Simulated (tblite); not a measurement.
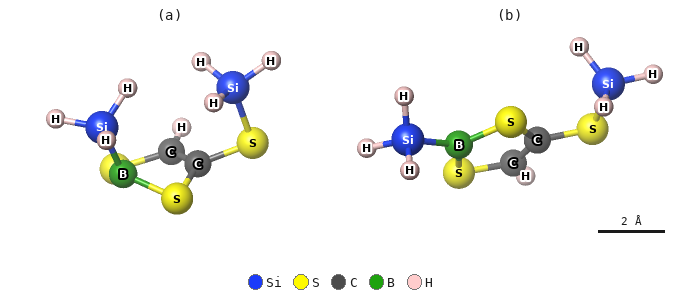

The structure of C₂H₇BS₃Si₂ before (left) and after (right) a relaxation, at one scale.

A ball-and-stick model, seen from a free direction.

Theory: GFN2-xTB geometry optimisation, gas phase (tblite 0.8.0). 

> What changed between the two?

After 141 geometry steps the energy has fallen by 35.7 kcal/mol. The atom that moves furthest after the best rigid fit is an S atom (2.36 Å). Largest moves by element: S 2.36 Å, H 2.18 Å, Si 1.12 Å, B 0.91 Å, C 0.73 Å. Near-neighbour distances that change, for instance: S–Si 3.821 → 3.221 Å, B–S 1.863 → 1.791 Å, C–S 1.794 → 1.739 Å, C–S 1.806 → 1.754 Å. Bond angles that change, for instance: C–S–B 85.9° → 96.4°, Si–S–C 92.6° → 102.9°, S–Si–H 109.1° → 99.7°. Among other motions, torsion angles change about C–S by about 80°, C–S by about 30°, C–S by about 30°. The run took 1.6 s on 1 thread of Arm Neoverse V1, with other jobs on the host.
